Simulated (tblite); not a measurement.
# Saddle-point search of C₆H₁₂Si

The run: saddle-point search of C₆H₁₂Si. Method and program: GFN2-xTB saddle search (eigenvector following) and harmonic vibrations, gas phase (tblite 0.8.0).

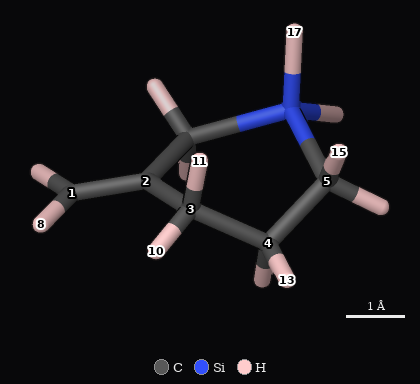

**Figure 1.** The input geometry (stick view, seen at a tilt; atoms are numbered from 1 in the order of the input).

## The input
```
{"job": {"xc": "GFN2-xTB", "basis": "xTB", "kind": "saddle"}, "charge": 0, "multiplicity": 1}
C     -2.257948    -1.257028    -0.269552
C     -1.143281    -0.567368    -0.075771
C      0.126296    -1.257653     0.336692
C      1.373189    -0.735555    -0.378887
C      1.859559     0.572239     0.240375
Si     0.440445     1.838326     0.322242
C     -1.130915     0.929409    -0.252695
H     -2.292718    -2.328549    -0.165298
H     -3.184232    -0.778386    -0.541846
H      0.017720    -2.329496     0.156281
H      0.263893    -1.119205     1.414891
H      1.149258    -0.589576    -1.438011
H      2.163772    -1.488499    -0.313015
H      2.707371     0.953775    -0.329292
H      2.233348     0.365676     1.245041
H      0.691417     2.963506    -0.588583
H      0.278008     2.343598     1.692727
H     -1.291913     1.143937    -1.313468
H     -2.003270     1.340849     0.258169
```

The first line tells a small driver script what to run in tblite; the rest is the geometry in Å.

Hardware: 1 CPU thread, shared host.

Run as:
```bash
OMP_NUM_THREADS=1 python <driver script> task.json out
```

## Log
```
step      E/eV     max force
  0    -562.26262   0.0394
  1    -562.26349   0.0976
  2    -562.26316   0.0186
  3    -562.26354   0.0422
  4    -562.26330   0.0136
  5    -562.26357   0.0129
  6    -562.26392   0.0169
  7    -562.26437   0.0335
  8    -562.26494   0.0350
  9    -562.26560   0.0369
 10    -562.26625   0.0353
 11    -562.26678   0.0181
 12    -562.26682   0.0037
lowest wavenumbers (cm-1): -79.7 74.9 224.5 285.0 365.6 379.0
```

## Trajectory as extended XYZ (Å, eV, eV/Å), 12 frames, from step=0 to step=12
```
19
Properties=species:S:1:pos:R:3:forces:R:3 step=0 energy=-562.26262
C    -2.2579   -1.2570   -0.2696    0.0280   0.0080  -0.0130
C    -1.1433   -0.5674   -0.0758   -0.0230  -0.0120   0.0100
C     0.1263   -1.2577    0.3367    0.0040   0.0000   0.0030
C     1.3732   -0.7356   -0.3789    0.0030  -0.0010   0.0000
C     1.8596    0.5722    0.2404   -0.0010  -0.0030  -0.0010
Si    0.4404    1.8383    0.3222    0.0020  -0.0050  -0.0060
C    -1.1309    0.9294   -0.2527   -0.0080   0.0040   0.0140
H    -2.2927   -2.3285   -0.1653   -0.0030  -0.0070   0.0110
H    -3.1842   -0.7784   -0.5418    0.0040   0.0070  -0.0040
H     0.0177   -2.3295    0.1563   -0.0090   0.0010   0.0040
H     0.2639   -1.1192    1.4149    0.0040   0.0010   0.0020
H     1.1493   -0.5896   -1.4380   -0.0040   0.0030   0.0020
H     2.1638   -1.4885   -0.3130    0.0020  -0.0020  -0.0030
H     2.7074    0.9538   -0.3293   -0.0130   0.0130  -0.0060
H     2.2333    0.3657    1.2450    0.0110  -0.0060  -0.0090
H     0.6914    2.9635   -0.5886    0.0020   0.0140   0.0110
H     0.2780    2.3436    1.6927    0.0020  -0.0150  -0.0020
H    -1.2919    1.1439   -1.3135    0.0250  -0.0210   0.0070
H    -2.0033    1.3408    0.2582   -0.0250   0.0220  -0.0210
19
Properties=species:S:1:pos:R:3:forces:R:3 step=1 energy=-562.26349
C    -2.2410   -1.2657   -0.3294    0.0770   0.0570   0.0140
C    -1.1446   -0.5662   -0.0691   -0.0840  -0.0480  -0.0130
C     0.1192   -1.2446    0.3775   -0.0070  -0.0080   0.0100
C     1.3619   -0.7492   -0.3672   -0.0020   0.0050   0.0060
C     1.8641    0.5709    0.2132    0.0140  -0.0060  -0.0010
Si    0.4450    1.8357    0.3263    0.0000  -0.0020   0.0040
C    -1.1412    0.9345   -0.2205   -0.0120  -0.0050  -0.0070
H    -2.2702   -2.3392   -0.2424    0.0050   0.0060   0.0060
H    -3.1592   -0.7917   -0.6378    0.0260  -0.0020   0.0050
H     0.0074   -2.3231    0.2389    0.0010   0.0270   0.0070
H     0.2605   -1.0621    1.4492   -0.0020  -0.0030  -0.0280
H     1.1227   -0.6265   -1.4263   -0.0010  -0.0010   0.0130
H     2.1490   -1.5052   -0.2956   -0.0010   0.0010   0.0010
H     2.6890    0.9486   -0.3930   -0.0260  -0.0080   0.0080
H     2.2756    0.3819    1.2074   -0.0030   0.0030  -0.0310
H     0.6819    2.9691   -0.5786   -0.0010   0.0050   0.0120
H     0.3109    2.3311    1.7037   -0.0010  -0.0120  -0.0010
H    -1.3292    1.1635   -1.2738    0.0120  -0.0080   0.0120
H    -2.0019    1.3384    0.3176    0.0060  -0.0010  -0.0180
19
Properties=species:S:1:pos:R:3:forces:R:3 step=2 energy=-562.26316
C    -2.2501   -1.2605   -0.2925   -0.0060  -0.0080  -0.0060
C    -1.1441   -0.5670   -0.0697    0.0080   0.0050   0.0060
C     0.1237   -1.2535    0.3531    0.0030   0.0030   0.0000
C     1.3676   -0.7400   -0.3748    0.0000  -0.0020  -0.0020
C     1.8600    0.5713    0.2314   -0.0030   0.0010  -0.0030
Si    0.4420    1.8379    0.3239   -0.0010  -0.0020   0.0010
C    -1.1354    0.9311   -0.2378    0.0030   0.0020   0.0020
H    -2.2830   -2.3328   -0.1953   -0.0030  -0.0020   0.0060
H    -3.1724   -0.7829   -0.5798   -0.0040   0.0030  -0.0020
H     0.0130   -2.3270    0.1862   -0.0030  -0.0060   0.0040
H     0.2650   -1.1011    1.4286    0.0020   0.0050   0.0090
H     1.1356   -0.6004   -1.4329   -0.0030  -0.0010  -0.0030
H     2.1573   -1.4940   -0.3101    0.0000  -0.0020  -0.0010
H     2.6989    0.9526   -0.3510    0.0000   0.0070  -0.0110
H     2.2477    0.3696    1.2315    0.0100  -0.0010   0.0000
H     0.6885    2.9639   -0.5877   -0.0010   0.0080   0.0120
H     0.2931    2.3435    1.6954   -0.0020  -0.0120   0.0060
H    -1.3023    1.1474   -1.2969    0.0130  -0.0070  -0.0080
H    -2.0053    1.3418    0.2784   -0.0110   0.0090  -0.0120
19
Properties=species:S:1:pos:R:3:forces:R:3 step=3 energy=-562.26354
C    -2.2406   -1.2651   -0.3265    0.0330   0.0250   0.0080
C    -1.1447   -0.5662   -0.0677   -0.0360  -0.0200  -0.0060
C     0.1196   -1.2458    0.3757   -0.0040  -0.0030   0.0060
C     1.3617   -0.7482   -0.3678   -0.0010   0.0030   0.0030
C     1.8630    0.5706    0.2155    0.0070  -0.0030  -0.0030
Si    0.4446    1.8361    0.3259    0.0000  -0.0020   0.0040
C    -1.1410    0.9341   -0.2208   -0.0060  -0.0020  -0.0070
H    -2.2699   -2.3385   -0.2388    0.0020   0.0030   0.0040
H    -3.1586   -0.7904   -0.6335    0.0120  -0.0010   0.0020
H     0.0075   -2.3233    0.2333    0.0010   0.0140   0.0060
H     0.2618   -1.0674    1.4476   -0.0010   0.0010  -0.0130
H     1.1223   -0.6230   -1.4264   -0.0020  -0.0020   0.0060
H     2.1492   -1.5040   -0.2982   -0.0010   0.0000   0.0010
H     2.6890    0.9489   -0.3880   -0.0140  -0.0040   0.0000
H     2.2720    0.3798    1.2099    0.0010   0.0030  -0.0180
H     0.6827    2.9676   -0.5812   -0.0020   0.0050   0.0120
H     0.3105    2.3345    1.7018   -0.0020  -0.0110   0.0040
H    -1.3261    1.1608   -1.2749    0.0100  -0.0050   0.0040
H    -2.0030    1.3392    0.3141    0.0040  -0.0010  -0.0140
19
Properties=species:S:1:pos:R:3:forces:R:3 step=4 energy=-562.26330
C    -2.2460   -1.2623   -0.3059   -0.0040  -0.0040  -0.0010
C    -1.1444   -0.5667   -0.0679    0.0040   0.0030   0.0020
C     0.1222   -1.2507    0.3623    0.0010   0.0020   0.0010
C     1.3649   -0.7429   -0.3722   -0.0010  -0.0010  -0.0010
C     1.8609    0.5709    0.2256   -0.0010   0.0010  -0.0030
Si    0.4430    1.8374    0.3247   -0.0010  -0.0010   0.0030
C    -1.1377    0.9322   -0.2305    0.0030   0.0000  -0.0020
H    -2.2776   -2.3351   -0.2124   -0.0020   0.0000   0.0050
H    -3.1664   -0.7857   -0.6012   -0.0020   0.0010  -0.0010
H     0.0106   -2.3256    0.2042   -0.0010  -0.0030   0.0050
H     0.2644   -1.0889    1.4362    0.0010   0.0050   0.0050
H     1.1293   -0.6082   -1.4303   -0.0020  -0.0020  -0.0020
H     2.1538   -1.4976   -0.3065   -0.0010  -0.0010   0.0000
H     2.6947    0.9513   -0.3648   -0.0010   0.0030  -0.0100
H     2.2568    0.3729    1.2233    0.0070   0.0010  -0.0020
H     0.6864    2.9649   -0.5859   -0.0020   0.0060   0.0120
H     0.3006    2.3412    1.6976   -0.0030  -0.0110   0.0070
H    -1.3104    1.1515   -1.2879    0.0100  -0.0030  -0.0080
H    -2.0051    1.3413    0.2915   -0.0050   0.0040  -0.0100
19
Properties=species:S:1:pos:R:3:forces:R:3 step=5 energy=-562.26357
C    -2.2404   -1.2646   -0.3249    0.0070   0.0060   0.0030
C    -1.1447   -0.5661   -0.0674   -0.0080  -0.0040  -0.0010
C     0.1197   -1.2462    0.3748   -0.0020   0.0000   0.0030
C     1.3618   -0.7478   -0.3680   -0.0010   0.0010   0.0010
C     1.8625    0.5705    0.2162    0.0030  -0.0010  -0.0030
Si    0.4443    1.8363    0.3258   -0.0010  -0.0010   0.0030
C    -1.1409    0.9340   -0.2214   -0.0020   0.0000  -0.0050
H    -2.2698   -2.3379   -0.2366    0.0000   0.0010   0.0040
H    -3.1582   -0.7898   -0.6312    0.0030   0.0000   0.0000
H     0.0075   -2.3232    0.2308    0.0000   0.0050   0.0060
H     0.2621   -1.0696    1.4465    0.0000   0.0030  -0.0030
H     1.1226   -0.6220   -1.4265   -0.0020  -0.0030   0.0020
H     2.1494   -1.5035   -0.2986   -0.0010   0.0000   0.0010
H     2.6888    0.9489   -0.3863   -0.0070  -0.0010  -0.0050
H     2.2706    0.3792    1.2105    0.0040   0.0020  -0.0090
H     0.6829    2.9674   -0.5815   -0.0020   0.0050   0.0110
H     0.3098    2.3351    1.7014   -0.0030  -0.0110   0.0060
H    -1.3248    1.1598   -1.2757    0.0090  -0.0040  -0.0010
H    -2.0033    1.3395    0.3122    0.0020   0.0000  -0.0120
19
Properties=species:S:1:pos:R:3:forces:R:3 step=6 energy=-562.26392
C    -2.2316   -1.2673   -0.3515    0.0130   0.0100   0.0040
C    -1.1448   -0.5650   -0.0672   -0.0140  -0.0070  -0.0030
C     0.1159   -1.2399    0.3915   -0.0020   0.0000   0.0030
C     1.3576   -0.7549   -0.3616   -0.0010   0.0010   0.0010
C     1.8642    0.5698    0.2031    0.0030  -0.0010  -0.0030
Si    0.4462    1.8348    0.3264   -0.0010  -0.0010   0.0030
C    -1.1456    0.9365   -0.2083   -0.0050   0.0000  -0.0050
H    -2.2574   -2.3412   -0.2706    0.0010   0.0020   0.0030
H    -3.1456   -0.7949   -0.6729    0.0050  -0.0010   0.0000
H     0.0027   -2.3192    0.2662    0.0000   0.0070   0.0050
H     0.2581   -1.0436    1.4598   -0.0010   0.0030  -0.0050
H     1.1143   -0.6422   -1.4207   -0.0010  -0.0030   0.0030
H     2.1435   -1.5117   -0.2857   -0.0010   0.0000   0.0010
H     2.6800    0.9446   -0.4159   -0.0080  -0.0020  -0.0030
H     2.2886    0.3882    1.1925    0.0030   0.0020  -0.0110
H     0.6781    2.9704   -0.5768   -0.0010   0.0040   0.0100
H     0.3227    2.3274    1.7056   -0.0020  -0.0090   0.0040
H    -1.3471    1.1725   -1.2571    0.0070  -0.0030   0.0030
H    -1.9998    1.3358    0.3434    0.0040  -0.0010  -0.0110
19
Properties=species:S:1:pos:R:3:forces:R:3 step=7 energy=-562.26437
C    -2.2224   -1.2697   -0.3780    0.0260   0.0200   0.0070
C    -1.1450   -0.5638   -0.0671   -0.0290  -0.0140  -0.0060
C     0.1120   -1.2337    0.4080   -0.0040  -0.0020   0.0040
C     1.3534   -0.7621   -0.3550    0.0000   0.0030   0.0020
C     1.8656    0.5690    0.1899    0.0070  -0.0030  -0.0020
Si    0.4479    1.8334    0.3269   -0.0010  -0.0010   0.0030
C    -1.1505    0.9391   -0.1951   -0.0110   0.0000  -0.0070
H    -2.2444   -2.3443   -0.3046    0.0020   0.0030   0.0020
H    -3.1324   -0.7997   -0.7145    0.0100  -0.0020   0.0010
H    -0.0024   -2.3149    0.3009    0.0000   0.0120   0.0050
H     0.2539   -1.0183    1.4727   -0.0010   0.0010  -0.0110
H     1.1065   -0.6628   -1.4147   -0.0010  -0.0020   0.0070
H     2.1377   -1.5199   -0.2720   -0.0020   0.0010   0.0010
H     2.6707    0.9401   -0.4455   -0.0120  -0.0050   0.0010
H     2.3063    0.3974    1.1741    0.0000   0.0030  -0.0160
H     0.6733    2.9733   -0.5724   -0.0010   0.0030   0.0080
H     0.3358    2.3199    1.7095   -0.0010  -0.0070   0.0020
H    -1.3700    1.1852   -1.2380    0.0070  -0.0040   0.0110
H    -1.9960    1.3317    0.3750    0.0100  -0.0050  -0.0130
19
Properties=species:S:1:pos:R:3:forces:R:3 step=8 energy=-562.26494
C    -2.2122   -1.2715   -0.4043    0.0270   0.0210   0.0060
C    -1.1451   -0.5622   -0.0670   -0.0310  -0.0150  -0.0060
C     0.1079   -1.2275    0.4241   -0.0040  -0.0010   0.0030
C     1.3493   -0.7694   -0.3479    0.0000   0.0030   0.0020
C     1.8663    0.5680    0.1767    0.0070  -0.0040  -0.0010
Si    0.4494    1.8321    0.3269   -0.0010  -0.0010   0.0020
C    -1.1557    0.9417   -0.1816   -0.0130   0.0010  -0.0070
H    -2.2301   -2.3467   -0.3387    0.0030   0.0040   0.0010
H    -3.1179   -0.8040   -0.7557    0.0100  -0.0020   0.0010
H    -0.0080   -2.3100    0.3342    0.0000   0.0100   0.0040
H     0.2494   -0.9942    1.4847   -0.0010   0.0000  -0.0100
H     1.0992   -0.6842   -1.4082    0.0000  -0.0020   0.0080
H     2.1320   -1.5278   -0.2571   -0.0020   0.0020   0.0010
H     2.6604    0.9350   -0.4747   -0.0120  -0.0050   0.0030
H     2.3230    0.4067    1.1553   -0.0010   0.0020  -0.0160
H     0.6685    2.9758   -0.5688   -0.0010   0.0020   0.0060
H     0.3490    2.3132    1.7126   -0.0010  -0.0060   0.0010
H    -1.3937    1.1981   -1.2178    0.0050  -0.0040   0.0140
H    -1.9917    1.3271    0.4074    0.0120  -0.0060  -0.0120
19
Properties=species:S:1:pos:R:3:forces:R:3 step=9 energy=-562.26560
C    -2.2015   -1.2729   -0.4306    0.0290   0.0220   0.0060
C    -1.1452   -0.5606   -0.0669   -0.0320  -0.0150  -0.0070
C     0.1036   -1.2215    0.4397   -0.0040  -0.0010   0.0020
C     1.3451   -0.7768   -0.3406    0.0010   0.0030   0.0020
C     1.8665    0.5668    0.1636    0.0070  -0.0040  -0.0010
Si    0.4508    1.8310    0.3266   -0.0010  -0.0010   0.0010
C    -1.1610    0.9442   -0.1677   -0.0140   0.0010  -0.0060
H    -2.2149   -2.3487   -0.3728    0.0030   0.0040   0.0000
H    -3.1024   -0.8076   -0.7967    0.0100  -0.0010   0.0010
H    -0.0140   -2.3050    0.3663    0.0000   0.0090   0.0030
H     0.2448   -0.9711    1.4963   -0.0010   0.0000  -0.0090
H     1.0922   -0.7058   -1.4013    0.0000  -0.0020   0.0080
H     2.1264   -1.5356   -0.2414   -0.0020   0.0020   0.0010
H     2.6494    0.9295   -0.5036   -0.0110  -0.0050   0.0040
H     2.3391    0.4159    1.1364   -0.0020   0.0020  -0.0150
H     0.6637    2.9780   -0.5661   -0.0010   0.0010   0.0040
H     0.3622    2.3073    1.7150    0.0000  -0.0040   0.0000
H    -1.4179    1.2110   -1.1966    0.0040  -0.0040   0.0160
H    -1.9870    1.3220    0.4404    0.0140  -0.0070  -0.0110
19
Properties=species:S:1:pos:R:3:forces:R:3 step=10 energy=-562.26625
C    -2.1941   -1.2729   -0.4458    0.0020   0.0060  -0.0040
C    -1.1455   -0.5585   -0.0664   -0.0010  -0.0130   0.0060
C     0.0999   -1.2154    0.4533   -0.0010  -0.0030   0.0040
C     1.3409   -0.7829   -0.3354    0.0030   0.0070   0.0030
C     1.8666    0.5669    0.1488    0.0190  -0.0010   0.0030
Si    0.4500    1.8283    0.3326    0.0160   0.0030   0.0030
C    -1.1624    0.9457   -0.1646    0.0200  -0.0090   0.0070
H    -2.2050   -2.3485   -0.3891   -0.0010  -0.0030   0.0000
H    -3.0910   -0.8095   -0.8243    0.0100  -0.0030   0.0020
H    -0.0191   -2.2998    0.3955    0.0010   0.0160   0.0020
H     0.2414   -0.9490    1.5060   -0.0010  -0.0030  -0.0160
H     1.0848   -0.7256   -1.3964    0.0010  -0.0010   0.0130
H     2.1213   -1.5415   -0.2287   -0.0020   0.0030   0.0000
H     2.6354    0.9275   -0.5367   -0.0250  -0.0120   0.0190
H     2.3593    0.4255    1.1138   -0.0120   0.0040  -0.0330
H     0.6576    2.9885   -0.5445    0.0000  -0.0050   0.0070
H     0.3661    2.2851    1.7283    0.0010  -0.0030  -0.0050
H    -1.4198    1.2147   -1.1912   -0.0070   0.0080  -0.0280
H    -1.9864    1.3215    0.4448   -0.0210   0.0100   0.0170
19
Properties=species:S:1:pos:R:3:forces:R:3 step=12 energy=-562.26682
C    -2.1854   -1.2737   -0.4611    0.0000   0.0000   0.0000
C    -1.1460   -0.5552   -0.0651    0.0000   0.0000   0.0000
C     0.0951   -1.2057    0.4716    0.0000   0.0000   0.0000
C     1.3355   -0.7908   -0.3275    0.0010   0.0010   0.0000
C     1.8657    0.5681    0.1251    0.0020   0.0000   0.0010
Si    0.4489    1.8232    0.3465    0.0010   0.0010   0.0000
C    -1.1626    0.9488   -0.1674    0.0000   0.0000   0.0000
H    -2.1941   -2.3493   -0.4018    0.0000   0.0000   0.0000
H    -3.0766   -0.8139   -0.8562    0.0000   0.0000   0.0000
H    -0.0262   -2.2903    0.4348    0.0000   0.0000   0.0000
H     0.2372   -0.9186    1.5182    0.0000   0.0000   0.0000
H     1.0756   -0.7556   -1.3882    0.0000   0.0000   0.0010
H     2.1150   -1.5481   -0.2079    0.0000   0.0000   0.0000
H     2.6073    0.9264   -0.5896   -0.0030  -0.0010   0.0020
H     2.3918    0.4417    1.0732   -0.0010   0.0010  -0.0030
H     0.6521    3.0085   -0.4964    0.0000  -0.0010   0.0010
H     0.3681    2.2398    1.7549    0.0000  -0.0010  -0.0020
H    -1.4097    1.2170   -1.1977    0.0000   0.0000   0.0010
H    -1.9920    1.3276    0.4344    0.0000   0.0000   0.0000
```

## Summary

| quantity | value |
| --- | --- |
| outcome | converged |
| total energy | −562.2668 eV |
| point group | C1 |
| wall time | 4.5 s |
| peak memory | 0.2 GiB |

Hardware used: one thread of Intel Xeon Platinum 8488C. The machine was shared with other jobs.
